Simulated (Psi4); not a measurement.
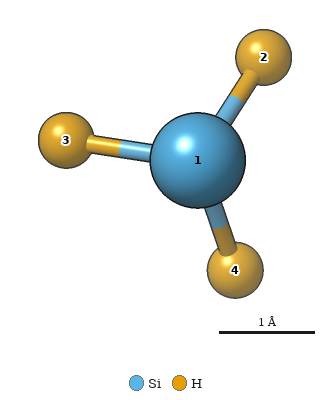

The input geometry (ball-and-stick view, seen on its broad side; atoms are numbered from 1 in the order of the input).

# Single-point calculation of SiH₃ (charge −1)

System: SiH₃, charge −1, SMILES [SiH3-].
Method: FNO-CCSD(T)/cc-pVDZ, RHF (Psi4 1.11).

The geometry comes from this level: PBE0-D4/def2-TZVPD.

### The input (job.py)
```python
import psi4

psi4.set_memory('1600 MB')
psi4.set_num_threads(1)
psi4.core.set_output_file('run.log', False)

m = psi4.geometry("""
-1 1
Si     0.539700    -0.050700    -0.300900
H      0.426600     0.622300     1.085900
H     -0.298500    -1.283700     0.106800
H     -0.667800     0.712200    -0.891800
units angstrom
symmetry c1
""")

psi4.set_options({
    'basis': 'cc-pVDZ',
    'puream': True,
    'scf_type': 'pk',
    'num_frozen_docc': 5,
    'occ_tolerance': 1e-05,
})

e, wfn = psi4.energy("fno-ccsd(t)", molecule=m, return_wfn=True)
print('E =', round(e, 9))
for k, v in sorted(psi4.core.scalar_variables().items()):
    print(f'{k:45s} {v:18.10f}')
```

Command:
```bash
python job.py
```

### The program's output
```
=> Loading Basis Set <=

    Name: CC-PVDZ
    Role: ORBITAL
    Keyword: BASIS

         ---------------------------------------------------------
                                   SCF
                              RHF Reference
                        1 Threads,   1525 MiB Core
         ---------------------------------------------------------

  ==> Geometry <==

    Molecular point group: c1
    Full point group: C1

    Geometry (in Angstrom), charge = -1, multiplicity = 1:

       Center              X                  Y                   Z               Mass
    ------------   -----------------  -----------------  -----------------  -----------------
         SI           0.070182725548    -0.006596291928    -0.039129112688    27.976926534650
         H           -0.042917274452     0.666403708072     1.347670887312     1.007825032230
         H           -0.768017274452    -1.239596291928     0.368570887312     1.007825032230
         H           -1.137317274452     0.756303708072    -0.630029112688     1.007825032230

  Running in c1 symmetry.

  Rotational constants: A =      3.79405  B =      3.79397  C =      3.26874 [cm^-1]
  Rotational constants: A = 113742.72082  B = 113740.37914  C =  97994.45663 [MHz]
  Nuclear repulsion =   15.080983681715599

  Charge       = -1
  Multiplicity = 1
  Electrons    = 18
  Nalpha       = 9
  Nbeta        = 9

  ==> Algorithm <==

  SCF Algorithm Type is PK.
  DIIS enabled.
  MOM disabled.
  Fractional occupation disabled.
  Guess Type is SAD.
  Energy threshold   = 1.00e-08
  Density threshold  = 1.00e-08
  Integral threshold = 1.00e-12

  ==> Primary Basis <==

  Basis Set: CC-PVDZ
    Blend: CC-PVDZ
    Number of shells: 17
    Number of basis functions: 33
    Number of Cartesian functions: 34
    Spherical Harmonics?: true
    Max angular momentum: 2

  ==> Integral Setup <==

  Using in-core PK algorithm.
   Calculation information:
      Number of atoms:                   4
      Number of AO shells:              17
      Number of primitives:             65
      Number of atomic orbitals:        34
      Number of basis functions:        33

      Integral cutoff                 1.00e-12
      Number of threads:                 1

  Performing in-core PK
  Using 315282 doubles for integral storage.
  We computed 11781 shell quartets total.
  Whereas there are 11781 unique shell quartets.

  ==> DiskJK: Disk-Based J/K Matrices <==

    J tasked:                  Yes
    K tasked:                  Yes
    wK tasked:                  No
    Memory [MiB]:             1144
    Schwarz Cutoff:          1E-12

  Minimum eigenvalue in the overlap matrix is 1.2268423691E-02.
  Reciprocal condition number of the overlap matrix is 3.2528379463E-03.
    Using symmetric orthogonalization.

  ==> Pre-Iterations <==

  SCF Guess: Superposition of Atomic Densities via on-the-fly atomic UHF (no occupation information).

   -------------------------
    Irrep   Nso     Nmo
   -------------------------
     A         33      33
   -------------------------
    Total      33      33
   -------------------------

  ==> Iterations <==

                        Total Energy        Delta E     RMS |[F,P]|

   @RHF iter SAD:  -290.05119239578050   -2.90051e+02   0.00000e+00
   @RHF iter   1:  -290.58393026444730   -5.32738e-01   5.72452e-03 ADIIS/DIIS
   @RHF iter   2:  -290.62184774463236   -3.79175e-02   1.48511e-03 ADIIS/DIIS
   @RHF iter   3:  -290.62395518747797   -2.10744e-03   3.86995e-04 ADIIS/DIIS
   @RHF iter   4:  -290.62429502492910   -3.39837e-04   5.32391e-05 DIIS
   @RHF iter   5:  -290.62430220145791   -7.17653e-06   6.16297e-06 DIIS
   @RHF iter   6:  -290.62430227556683   -7.41089e-08   7.15511e-07 DIIS
   @RHF iter   7:  -290.62430227650509   -9.38257e-10   8.88271e-08 DIIS
   @RHF iter   8:  -290.62430227652123   -1.61435e-11   1.34515e-08 DIIS
   @RHF iter   9:  -290.62430227652180   -5.68434e-13   2.41672e-09 DIIS
  Energy and wave function converged.

  ==> Post-Iterations <==

    Orbital Energies [Eh]
    ---------------------

    Doubly Occupied:

       1A    -68.508753     2A     -5.853953     3A     -3.958725
       4A     -3.958725     5A     -3.957193     6A     -0.442110
       7A     -0.203807     8A     -0.203789     9A     -0.055382

    Virtual:

      10A      0.376083    11A      0.376092    12A      0.431986
      13A      0.657137    14A      0.657147    15A      0.698471
      16A      0.759979    17A      0.784184    18A      0.784184
      19A      0.846055    20A      0.846060    21A      0.859648
      22A      1.049470    23A      1.312945    24A      1.312998
      25A      1.769810    26A      1.827034    27A      1.827042
      28A      2.039346    29A      2.039356    30A      2.101793
      31A      2.452223    32A      2.466753    33A      2.466799

    Final Occupation by Irrep:
              A
    DOCC [     9 ]
    NA   [     9 ]
    NB   [     9 ]

  @RHF Final Energy:  -290.62430227652180

   => Energetics <=

    Nuclear Repulsion Energy =             15.0809836817155993
    One-Electron Energy =                -437.1256979708636550
    Two-Electron Energy =                 131.4204120126262865
    Total Energy =                       -290.6243022765217461

Computation Completed

Properties will be evaluated at   0.000000,   0.000000,   0.000000 [a0]

Properties computed using the SCF density matrix

 Multipole Moments:

 ------------------------------------------------------------------------------------
     Multipole            Electronic (a.u.)      Nuclear  (a.u.)        Total (a.u.)
 ------------------------------------------------------------------------------------

 L = 1.  Multiply by 2.5417464519 to convert [e a0] to [Debye]
 Dipole X            :          1.8964993           -1.8248965            0.0716028
 Dipole Y            :         -0.1782550            0.1715173           -0.0067378
 Dipole Z            :         -1.0572080            1.0174382           -0.0397698
 Magnitude           :                                                    0.0821827

 ------------------------------------------------------------------------------------

	total time  =          1 seconds =       0.02 minutes
 MINTS: Wrapper to libmints.

   Calculation information:
      Number of threads:                 1
      Number of atoms:                   4
      Number of AO shells:              17
      Number of SO shells:              17
      Number of primitives:             65
      Number of atomic orbitals:        34
      Number of basis functions:        33

      Number of irreps:                  1
      Integral cutoff                 1.00e-12
      Number of functions per irrep: [  33 ]

 OEINTS: Overlap, kinetic, potential, dipole, and quadrupole integrals
         stored in file 35.

      Computing two-electron integrals...done
      Computed 144715 non-zero two-electron integrals.
        Stored in file 33.

        *******************************************************
        *                                                     *
        *               Frozen Natural Orbitals               *
        *                                                     *
        *******************************************************

        ==> Transform (OV|OV) integrals <==

	Presorting SO-basis two-electron integrals.
	Sorting File: SO Ints (nn|nn) nbuckets = 1
	Constructing frozen core operators
	Starting first half-transformation.
	Sorting half-transformed integrals.
	First half integral transformation complete.
	Starting second half-transformation.
	Two-electron integral transformation complete.

        ==> Build MP2 amplitudes, OPDM, and NOs <==

        OS MP2 correlation energy:            -0.103453474404
        SS MP2 correlation energy:            -0.016626860313
        MP2 correlation energy:               -0.120080334716
      * MP2 total energy:                   -290.744382611238

        Cutoff for significant NO occupancy: 1.000e-05

        No. virtuals per irrep (original):  [  24 ]
        No. virtuals per irrep (truncated): [  24 ]

        Retaining 24 of 24 virtual orbitals.

	total time  =          0 seconds =       0.00 minutes

        ==> Transform all two-electron integrals <==

	Presorting SO-basis two-electron integrals.
	Sorting File: SO Ints (nn|nn) nbuckets = 1
	Constructing frozen core operators
	Starting first half-transformation.
	Sorting half-transformed integrals.
	First half integral transformation complete.
	Starting second half-transformation.
	Two-electron integral transformation complete.

	total time  =          0 seconds =       0.00 minutes

        **********************************************************
        *                                                        *
        *                   CCSD Integral Sort                   *
        *                                                        *
        **********************************************************

        CC integral sort will use                      4.12 mb

        Number of (ab|cd) temporary files:                2
        Number of (ab|ci) temporary files:                3
        Starting temporary file number:                 270

        Initial sort........done.

        Sort (IJ|KL)........done.
        Sort (IJ|KA) 1/2....done.
        Sort (IJ|KA) 2/2....done.
        Sort (IA|JB)........done.
        Sort (IJ|AB)........done.
        Sort (IA|BC) 1/3....done.
        Sort (IA|BC) 2/3....done.
        Sort (IA|BC) 3/3....done.
        Sort (AB|CD) 1/2....done.
        Sort (AB|CD) 2/2....done.

	total time  =          0 seconds =       0.00 minutes

        *****************************************************
        *                                                   *
        *                       CCSD                        *
        *                                                   *
        *****************************************************

  ==> Input parameters <==

        Freeze core orbitals?                 yes
        Use frozen natural orbitals?          yes
        r_convergence:                  1.000e-07
        e_convergence:                  1.000e-06
        Number of DIIS vectors:                 8
        Number of frozen core orbitals:         5
        Number of active occupied orbitals:     4
        Number of active virtual orbitals:     24
        Number of frozen virtual orbitals:      0

  ==> Memory <==

        available memory =                           1525.88 mb
        minimum memory requirements for CCSD =          0.22 mb
        (T) algorithm:                                  0.16 mb (low-memory)
        memory requirements for CCSD(T) =               0.16 mb

  ==> Define tiling <==

        v(ab,cd) diagrams will be evaluated in   1 blocks.
        v(ab,ci) diagrams will be evaluated in   1 blocks over ov2.
        v(ab,ci) diagrams will be evaluated in   1 blocks over ov.

  Allocate cpu memory (     0.91 mb).....done.
  Initialize cpu memory..................done.

  ==> MP4(SDQ) <==

        1st-order doubles amplitudes...............done.
        MP2 energy.................................done.
        MP3 energy.................................done.
        2nd-order singles and doubles amplitudes...done.
        MP4(SD)....................................done.
        MP4(Q).....................................done.

  Begin singles and doubles coupled cluster iterations

   Iter  DIIS          Energy       d(Energy)          |d(T)|     time
      0   0 1   -0.1479454276   -0.1479454276    0.0169180248        0
      1   1 1   -0.1492803402   -0.0013349125    0.0075266952        0
      2   2 1   -0.1501928828   -0.0009125426    0.0036626908        0
      3   3 1   -0.1501327330    0.0000601498    0.0006534288        0
      4   4 1   -0.1501311255    0.0000016075    0.0001349446        0
      5   5 1   -0.1501356511   -0.0000045257    0.0000460809        0
      6   6 1   -0.1501350503    0.0000006008    0.0000121139        0
      7   7 1   -0.1501350289    0.0000000214    0.0000024119        0
      8   8 1   -0.1501350514   -0.0000000225    0.0000006186        0
      9   8 2   -0.1501350492    0.0000000021    0.0000001357        0
     10   8 3   -0.1501350475    0.0000000018    0.0000000345        0

  CCSD iterations converged!

        T1 diagnostic:                         0.012149248771
        D1 diagnostic:                         0.019636894989

        OS MP2 FNO correction:                 0.000000000000
        SS MP2 FNO correction:                 0.000000000000
        MP2 FNO correction:                    0.000000000000

        OS MP2 correlation energy:            -0.103453474404
        SS MP2 correlation energy:            -0.016626860313
        MP2 correlation energy:               -0.120080334716
      * MP2 total energy:                   -290.744382611238

        OS MP2.5 correlation energy:          -0.114889270330
        SS MP2.5 correlation energy:          -0.017443229512
        MP2.5 correlation energy:             -0.132332499843
      * MP2.5 total energy:                 -290.756634776365

        OS MP3 correlation energy:            -0.126325066257
        SS MP3 correlation energy:            -0.018259598712
        MP3 correlation energy:               -0.144584664969
      * MP3 total energy:                   -290.768886941491

        OS MP4(SDQ) correlation energy:       -0.131242068179
        SS MP4(SDQ) correlation energy:       -0.016326958491
        MP4(SDQ) correlation energy:          -0.149269505029
      * MP4(SDQ) total energy:              -290.773571781551

        OS CCSD correlation energy:           -0.132419404149
        SS CCSD correlation energy:           -0.017715643311
        CCSD correlation energy:              -0.150135047460
      * CCSD total energy:                  -290.774437323982

  Total time for CCSD iterations:        0.07 s (user)
                                         0.15 s (system)
                                            0 s (total)

  Time per iteration:                    0.01 s (user)
                                         0.01 s (system)
                                         0.00 s (total)

	total time  =          0 seconds =       0.00 minutes

        ==> Resort (ov|vv) integrals for low-memory (T) computation <==

        *******************************************************
        *                                                     *
        *                      CCSD(T)                        *
        *                                                     *
        *******************************************************

        Using low-memory algorithm.

        num_threads:                      1
        available memory:        1525.88 mb
        memory requirements:        0.16 mb

        Number of abc combinations: 2600

        Computing (T) correction...

        % complete  total time
              10.0         0 s
              20.0         0 s
              30.0         0 s
              40.0         0 s
              50.0         0 s
              60.0         1 s
              70.0         1 s
              80.0         1 s
              90.0         1 s

        (T) energy                            -0.003179050736

        CCSD(T) correlation energy            -0.153314098196
      * CCSD(T) total energy                -290.777616374718

	total time  =          1 seconds =       0.02 minutes
```

### Standard output
```
E = -290.777616375
(T) CORRECTION ENERGY                              -0.0031790507
CC D1 DIAGNOSTIC                                    0.0196368950
CC T1 DIAGNOSTIC                                    0.0121492488
CCSD CORRELATION ENERGY                            -0.1501350475
CCSD DOUBLES ENERGY                                -0.1501350475
CCSD ITERATIONS                                    11.0000000000
CCSD OPPOSITE-SPIN CORRELATION ENERGY              -0.1324194041
CCSD SAME-SPIN CORRELATION ENERGY                  -0.0177156433
CCSD SINGLES ENERGY                                 0.0000000000
CCSD TOTAL ENERGY                                -290.7744373240
CCSD(T) CORRELATION ENERGY                         -0.1533140982
CCSD(T) TOTAL ENERGY                             -290.7776163747
CURRENT CORRELATION ENERGY                         -0.1533140982
CURRENT ENERGY                                   -290.7776163747
CURRENT REFERENCE ENERGY                         -290.6243022765
DD SOLVATION ENERGY                                 0.0000000000
HF KINETIC ENERGY                                 290.6325892679
HF POTENTIAL ENERGY                              -581.2568915444
HF TOTAL ENERGY                                  -290.6243022765
HF VIRIAL RATIO                                     1.9999714864
MP2 CORRELATION ENERGY                             -0.1200803347
MP2 DOUBLES ENERGY                                 -0.1200803347
MP2 OPPOSITE-SPIN CORRELATION ENERGY               -0.1034534744
MP2 SAME-SPIN CORRELATION ENERGY                   -0.0166268603
MP2 SINGLES ENERGY                                  0.0000000000
MP2 TOTAL ENERGY                                 -290.7443826112
MP2.5 CORRELATION ENERGY                           -0.1323324998
MP2.5 DOUBLES ENERGY                               -0.1323324998
MP2.5 OPPOSITE-SPIN CORRELATION ENERGY             -0.1148892703
MP2.5 SAME-SPIN CORRELATION ENERGY                 -0.0174432295
MP2.5 SINGLES ENERGY                                0.0000000000
MP2.5 TOTAL ENERGY                               -290.7566347764
MP3 CORRELATION ENERGY                             -0.1445846650
MP3 DOUBLES ENERGY                                 -0.1445846650
MP3 OPPOSITE-SPIN CORRELATION ENERGY               -0.1263250663
MP3 SAME-SPIN CORRELATION ENERGY                   -0.0182595987
MP3 SINGLES ENERGY                                  0.0000000000
MP3 TOTAL ENERGY                                 -290.7688869415
MP4(SDQ) CORRELATION ENERGY                        -0.1492695050
MP4(SDQ) TOTAL ENERGY                            -290.7735717816
NUCLEAR REPULSION ENERGY                           15.0809836817
ONE-ELECTRON ENERGY                              -437.1256979709
PCM POLARIZATION ENERGY                             0.0000000000
PE ENERGY                                           0.0000000000
SCF ITERATION ENERGY                             -290.6243022765
SCF ITERATIONS                                      9.0000000000
SCF TOTAL ENERGY                                 -290.6243022765
TWO-ELECTRON ENERGY                               131.4204120126
```

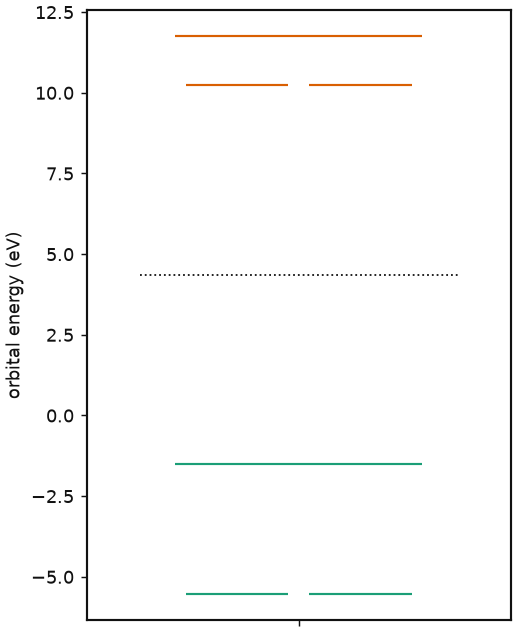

Orbital energies near the frontier (SCF reference); the dotted line parts filled from empty levels, and levels within 0.02 eV of each other stand side by side. Highest filled −1.51 eV, lowest empty 10.23 eV, 11.74 eV apart.

### Summary

| quantity | value |
| --- | --- |
| outcome | converged |
| total energy | −290.777616 hartree |
| SCF energy | −290.624302 hartree |
| MP2 energy | −290.744383 hartree |
| CCSD energy | −290.774437 hartree |
| correlation energy | −0.153314 hartree |
| (T) correction | −0.003179 hartree |
| basis functions | 33 |
| T1 diagnostic | 0.012 |
| HOMO of the SCF reference | −1.51 eV |
| LUMO of the SCF reference | 10.23 eV |
| hardware | 1 thread of Intel Xeon @ 2.50GHz (Skylake/Cascade Lake), 16 GiB of memory available, shared host |
| wall time | 3.3 s |
| peak memory | 0.27 GiB |
